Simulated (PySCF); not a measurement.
# C3H6BGa: NMR shifts at several levels of theory, part 2 of 2

PySCF 2.14.0. Atoms count from 0.

## 6. Shielding tensors: PBE0/cc-pVDZ

Job settings and geometry (Å):

```
{"job": {"kind": "nmr", "xc": "PBE0", "basis": "cc-pVDZ", "pop": true}, "charge": 0, "multiplicity": 1}
B     -1.895367     0.587182     0.112509
C     -1.007248     0.155962     1.273727
Ga     0.325600    -1.015339     0.361513
C      1.948101    -0.202599    -0.250228
C      2.980359     0.322250    -0.635855
H     -1.627507     1.569970    -0.544018
H     -2.836663    -0.094798    -0.233147
H     -1.466503    -0.520451     2.011243
H     -0.384835     0.940080     1.730545
H      0.112777    -2.554262     0.215356
H      3.889453     0.786257    -0.977266
```

Method: GIAO PBE0/cc-pVDZ NMR shielding, non-relativistic, gas phase.

Standard output:

```text
coarse grid: 42968 points
cycle   1  E = -2067.0097662128  dE = -1.953e-01  |g| = 4.771e-01  |ddm| = 6.662e+00
cycle   2  E = -2066.9968507582  dE =  1.292e-02  |g| = 5.166e-01  |ddm| = 2.415e+00
cycle   3  E = -2067.0741113216  dE = -7.726e-02  |g| = 6.310e-02  |ddm| = 1.251e+00
cycle   4  E = -2067.0745521814  dE = -4.409e-04  |g| = 5.009e-02  |ddm| = 1.542e-01
cycle   5  E = -2067.0752066124  dE = -6.544e-04  |g| = 1.125e-02  |ddm| = 7.890e-02
cycle   6  E = -2067.0752404505  dE = -3.384e-05  |g| = 2.604e-03  |ddm| = 2.235e-02
cycle   7  E = -2067.0752424965  dE = -2.046e-06  |g| = 3.260e-04  |ddm| = 6.079e-03
final grid: 90360 points
cycle   8  E = -2067.0752813586  dE = -2.327e-08  |g| = 2.909e-04  |ddm| = 2.020e-03
cycle   9  E = -2067.0752813481  dE =  1.045e-08  |g| = 3.482e-04  |ddm| = 1.233e-03
cycle  10  E = -2067.0752813830  dE = -3.494e-08  |g| = 8.959e-05  |ddm| = 6.958e-04
cycle  11  E = -2067.0752813851  dE = -2.072e-09  |g| = 2.091e-05  |ddm| = 1.353e-04
cycle  12  E = -2067.0752813852  dE = -1.087e-10  |g| = 2.965e-06  |ddm| = 3.486e-05
converged SCF energy = -2067.0752813852

GIAO shielding tensors (ppm)
atom      isotropic    diamagn.    paramagn.     s11        s22        s33       span
  0 B       43.475     198.723    -155.248    -29.157     16.017    143.565    172.722
  1 C      139.272     243.904    -104.632     45.869    162.217    209.730    163.861
  2 Ga    1443.575    2641.401   -1197.826   1189.620   1520.641   1620.464    430.844
  3 C      103.647     249.139    -145.492      7.177     16.223    287.542    280.366
  4 C       90.248     261.610    -171.361     24.362     26.037    220.346    195.984
  5 H       23.956      30.802      -6.847     17.722     25.614     28.531     10.808
  6 H       23.924      29.697      -5.773     17.951     25.858     27.963     10.012
  7 H       27.575      27.730      -0.156     24.717     25.843     32.164      7.448
  8 H       27.508      29.554      -2.046     24.829     25.393     32.304      7.475
  9 H       25.114      28.478      -3.364     19.666     20.093     35.584     15.918
 10 H       28.271      32.276      -4.005     23.989     24.410     36.415     12.426
```

It took 14 s on 1 thread of Intel Xeon Platinum 8259CL at 2.50GHz, shared host; peak memory 0.63 GiB.

Key values: δ C4 106.5, C3 93.1, C1 57.5, B0 70.3, H5 7.35, H9 6.18 ppm (means over like atoms).

## 7. NMR shieldings: PBE0/cc-pVTZ

Settings changed since step 6:

```diff
@@ -1,2 +1,2 @@
-{"job": {"kind": "nmr", "xc": "PBE0", "basis": "cc-pVDZ", "pop": true}, "charge": 0, "multiplicity": 1}
+{"job": {"kind": "nmr", "xc": "PBE0", "basis": "cc-pVTZ", "pop": true}, "charge": 0, "multiplicity": 1}
 B     -1.895367     0.587182     0.112509
```

With the program's defaults for keys left out, this is: GIAO PBE0/cc-pVTZ NMR shielding, non-relativistic, gas phase.

Standard output:

```text
coarse grid: 42968 points
cycle   1  E = -2067.0980722531  dE = -2.140e-01  |g| = 6.641e-01  |ddm| = 8.722e+00
cycle   2  E = -2067.0610480212  dE =  3.702e-02  |g| = 7.791e-01  |ddm| = 6.634e+00
cycle   3  E = -2067.1876145173  dE = -1.266e-01  |g| = 4.378e-02  |ddm| = 4.433e+00
cycle   4  E = -2067.1876222515  dE = -7.734e-06  |g| = 4.595e-02  |ddm| = 1.593e-01
cycle   5  E = -2067.1881199414  dE = -4.977e-04  |g| = 1.199e-02  |ddm| = 9.291e-02
cycle   6  E = -2067.1881576888  dE = -3.775e-05  |g| = 3.331e-03  |ddm| = 2.373e-02
cycle   7  E = -2067.1881603861  dE = -2.697e-06  |g| = 4.164e-04  |ddm| = 9.147e-03
final grid: 90360 points
cycle   8  E = -2067.1881699912  dE = -4.462e-08  |g| = 4.179e-04  |ddm| = 6.426e-03
cycle   9  E = -2067.1881699656  dE =  2.560e-08  |g| = 5.324e-04  |ddm| = 3.124e-03
cycle  10  E = -2067.1881700362  dE = -7.058e-08  |g| = 1.099e-04  |ddm| = 1.782e-03
cycle  11  E = -2067.1881700390  dE = -2.881e-09  |g| = 3.079e-05  |ddm| = 1.894e-04
cycle  12  E = -2067.1881700393  dE = -2.387e-10  |g| = 3.363e-06  |ddm| = 5.558e-05
converged SCF energy = -2067.1881700393

GIAO shielding tensors (ppm)
atom      isotropic    diamagn.    paramagn.     s11        s22        s33       span
  0 B       31.593     197.060    -165.467    -44.355      2.706    136.428    180.783
  1 C      128.372     237.982    -109.610     29.995    152.454    202.668    172.673
  2 Ga    1322.324    2640.934   -1318.610   1075.973   1408.502   1482.497    406.524
  3 C       89.165     247.454    -158.289    -13.286     -6.646    287.428    300.714
  4 C       76.660     260.881    -184.221      4.001      6.633    219.344    215.343
  5 H       24.194      30.127      -5.933     17.799     25.997     28.787     10.988
  6 H       24.145      29.701      -5.555     18.052     26.204     28.180     10.128
  7 H       27.603      28.185      -0.581     24.866     25.896     32.048      7.182
  8 H       27.561      28.906      -1.345     25.034     25.499     32.150      7.116
  9 H       25.284      28.606      -3.322     20.165     20.252     35.434     15.269
 10 H       28.423      29.871      -1.448     24.046     24.486     36.736     12.690
```

Run time: 40 s. Hardware: 1 thread of Intel Xeon Platinum 8259CL at 2.50GHz, shared host; peak memory 1 GiB.

Key values: δ C4 110.6, C3 98.1, C1 58.9, B0 71.2, H5 7.12, H9 6.01 ppm (means over like atoms).

## 8. NMR shieldings: PBE0/aug-cc-pVDZ

Settings changed since step 7:

```diff
@@ -1,2 +1,2 @@
-{"job": {"kind": "nmr", "xc": "PBE0", "basis": "cc-pVTZ", "pop": true}, "charge": 0, "multiplicity": 1}
+{"job": {"kind": "nmr", "xc": "PBE0", "basis": "aug-cc-pVDZ", "pop": true}, "charge": 0, "multiplicity": 1}
 B     -1.895367     0.587182     0.112509
```

Method: GIAO PBE0/aug-cc-pVDZ NMR shielding, non-relativistic, gas phase.

Standard output:

```text
coarse grid: 42968 points
cycle   1  E = -2067.0143663247  dE = -2.006e-01  |g| = 4.968e-01  |ddm| = 1.242e+01
cycle   2  E = -2066.9958554477  dE =  1.851e-02  |g| = 5.508e-01  |ddm| = 3.970e+00
cycle   3  E = -2067.0818148955  dE = -8.596e-02  |g| = 6.565e-02  |ddm| = 2.011e+00
cycle   4  E = -2067.0822917517  dE = -4.769e-04  |g| = 5.221e-02  |ddm| = 2.709e-01
cycle   5  E = -2067.0829977196  dE = -7.060e-04  |g| = 1.105e-02  |ddm| = 1.181e-01
cycle   6  E = -2067.0830298810  dE = -3.216e-05  |g| = 2.653e-03  |ddm| = 3.426e-02
cycle   7  E = -2067.0830319151  dE = -2.034e-06  |g| = 4.312e-04  |ddm| = 9.265e-03
final grid: 90360 points
cycle   8  E = -2067.0830706556  dE = -3.012e-08  |g| = 4.431e-04  |ddm| = 1.248e-02
cycle   9  E = -2067.0830706194  dE =  3.622e-08  |g| = 5.661e-04  |ddm| = 2.985e-03
cycle  10  E = -2067.0830707118  dE = -9.240e-08  |g| = 1.237e-04  |ddm| = 1.587e-03
cycle  11  E = -2067.0830707157  dE = -3.918e-09  |g| = 2.690e-05  |ddm| = 2.810e-04
cycle  12  E = -2067.0830707159  dE = -1.851e-10  |g| = 3.831e-06  |ddm| = 6.911e-05
converged SCF energy = -2067.0830707159

GIAO shielding tensors (ppm)
atom      isotropic    diamagn.    paramagn.     s11        s22        s33       span
  0 B       40.558     228.929    -188.371    -31.810     13.566    139.916    171.726
  1 C      138.070     207.845     -69.774     43.436    160.825    209.950    166.514
  2 Ga    1406.810    2640.378   -1233.568   1155.856   1487.352   1577.223    421.367
  3 C      102.912     232.450    -129.538      6.215     14.218    288.304    282.089
  4 C       93.584     257.525    -163.941     28.505     29.624    222.623    194.118
  5 H       24.045      28.730      -4.685     17.696     25.808     28.630     10.934
  6 H       23.992      27.359      -3.367     17.939     25.984     28.054     10.114
  7 H       27.672      34.113      -6.441     24.975     25.954     32.085      7.110
  8 H       27.655      32.117      -4.462     25.085     25.618     32.261      7.176
  9 H       25.106      29.067      -3.962     19.904     20.009     35.403     15.499
 10 H       28.345      29.955      -1.610     24.008     24.371     36.655     12.647
```

It took 25 s on 1 thread of Intel Xeon Platinum 8259CL at 2.50GHz, shared host; peak memory 0.89 GiB.

Key values: δ C4 101.5, C3 92.2, C1 57.0, B0 69.6, H5 7.38, H9 6.29 ppm (means over like atoms).

## 9. NMR shieldings: PBE0/pcSseg-0

Settings changed since step 8:

```diff
@@ -1,2 +1,2 @@
-{"job": {"kind": "nmr", "xc": "PBE0", "basis": "aug-cc-pVDZ", "pop": true}, "charge": 0, "multiplicity": 1}
+{"job": {"kind": "nmr", "xc": "PBE0", "basis": "pcSseg-0", "pop": true}, "charge": 0, "multiplicity": 1}
 B     -1.895367     0.587182     0.112509
```

Method: GIAO PBE0/pcSseg-0 NMR shielding, non-relativistic, gas phase.

Standard output:

```text
coarse grid: 42968 points
cycle   1  E = -2064.5430145414  dE = -7.305e-01  |g| = 3.901e-01  |ddm| = 3.481e+00
cycle   2  E = -2064.5370995073  dE =  5.915e-03  |g| = 4.151e-01  |ddm| = 1.005e+00
cycle   3  E = -2064.5802063604  dE = -4.311e-02  |g| = 1.262e-01  |ddm| = 5.178e-01
cycle   4  E = -2064.5840277387  dE = -3.821e-03  |g| = 4.003e-02  |ddm| = 1.430e-01
cycle   5  E = -2064.5844265625  dE = -3.988e-04  |g| = 1.095e-02  |ddm| = 4.545e-02
cycle   6  E = -2064.5844591595  dE = -3.260e-05  |g| = 1.419e-03  |ddm| = 1.437e-02
cycle   7  E = -2064.5844597972  dE = -6.377e-07  |g| = 2.341e-04  |ddm| = 2.337e-03
final grid: 90360 points
cycle   8  E = -2064.5844500295  dE = -2.556e-08  |g| = 1.652e-04  |ddm| = 1.054e-03
cycle   9  E = -2064.5844500324  dE = -2.900e-09  |g| = 1.359e-04  |ddm| = 4.454e-04
cycle  10  E = -2064.5844500382  dE = -5.736e-09  |g| = 1.971e-05  |ddm| = 1.904e-04
cycle  11  E = -2064.5844500382  dE = -6.048e-11  |g| = 9.723e-06  |ddm| = 2.529e-05
converged SCF energy = -2064.5844500382

GIAO shielding tensors (ppm)
atom      isotropic    diamagn.    paramagn.     s11        s22        s33       span
  0 B       26.445     191.535    -165.090    -52.257     -8.208    139.802    192.059
  1 C      131.084     262.592    -131.508     26.258    158.820    208.174    181.916
  2 Ga    1354.374    2625.023   -1270.649   1039.067   1410.818   1613.236    574.170
  3 C       90.489     279.923    -189.434    -13.696     -3.135    288.298    301.994
  4 C       71.622     272.598    -200.976     -4.501      0.523    218.845    223.346
  5 H       24.558      28.939      -4.381     17.903     26.183     29.587     11.683
  6 H       24.532      28.902      -4.369     18.126     26.345     29.126     11.000
  7 H       29.319      31.923      -2.603     26.292     27.298     34.367      8.076
  8 H       29.179      32.435      -3.256     26.150     27.084     34.303      8.153
  9 H       26.083      27.663      -1.580     20.425     21.580     36.245     15.820
 10 H       29.628      29.454       0.174     25.721     26.190     36.973     11.252
```

Wall time 8 s (1 thread of Intel Xeon Platinum 8259CL at 2.50GHz, shared host); peak memory 0.5 GiB.

This run: δ C4 121.9, C3 103.0, C1 62.4, B0 78.4, H5 8.29, H9 6.75 ppm (means over like atoms).

## 10. Run by run: NMR shifts

Shifts (ppm) of some atoms, chosen among heavy atoms and hydrogens apart, means over like atoms, with basis size and wall time:

```
             run     C4     C3    C1    H5    H9    B0  Ga2  functions  time
     PBE0/6-31G*  103.4   89.4  55.1  7.42  6.68  67.2  467        100  13 s
   PBE0/def2-SVP  105.3   92.9  55.7  7.28  6.05  69.5  448        118  13 s
  PBE0/def2-TZVP  110.7   99.7  59.4  7.24  6.15  72.0  502        208  30 s
    PBE0/cc-pVDZ  106.5   93.1  57.5  7.35  6.18  70.3  449        113  14 s
    PBE0/cc-pVTZ  110.6   98.1  58.9  7.12  6.01  71.2  479        247  40 s
PBE0/aug-cc-pVDZ  101.5   92.2  57.0  7.38  6.29  69.6  468        182  25 s
   PBE0/pcSseg-0  121.9  103.0  62.4  8.29  6.75  78.4  560         73   8 s
```

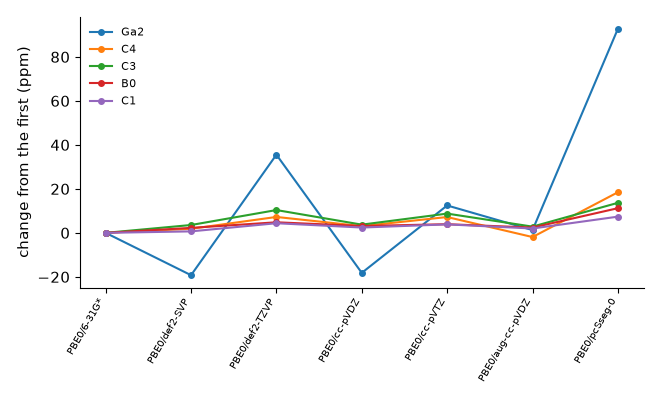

How five of the tabulated atoms move from run to run.

## 11. Summary of results

This closing draws on all 2 parts.

```
                                                            quantity                       value
                                                         point group                          C1
                                rotational constants (main isotopes)        6.64, 2.00, 1.69 GHz
                                ¹³C shifts against TMS (PBE0/6-31G*)       103.4, 89.4, 55.1 ppm
¹H shifts against TMS (PBE0/6-31G*, means over atoms taken as alike)  7.42, 6.68, 3.48, 2.90 ppm
                           ¹¹B shifts against BF3·OEt2 (PBE0/6-31G*)                    67.2 ppm
                             ⁷¹Ga shifts against GaH4- (PBE0/6-31G*)                     467 ppm
                                           range of the shift of Ga2              448 to 560 ppm
```

What this shows: Single values in the summary come from the first sound run of each kind (PBE0/6-31G*), which need not be the best level. The start of the PBE0/def2-SVP relaxation was shaken at random by about 0.01 Å, so part of the energy gained, and of the first lengths quoted, undoes that. Over 7 steps the energy fell by 0.322 eV; of the close pairs, Ga2–C3 changed most, 2.017 to 1.915 Å. At PBE0/6-31G*: Shielding is most anisotropic at Ga2 (span 315 ppm, paramagnetic term -1232 ppm). Across the 7 runs the shift of Ga2 moves most, between 448 (PBE0/def2-SVP) and 560 ppm (PBE0/pcSseg-0). Most of that comes from the computed reference, not from the atom's own shielding. Spin-orbit coupling is left out, which matters for shieldings and couplings at and beside the heavy atoms.
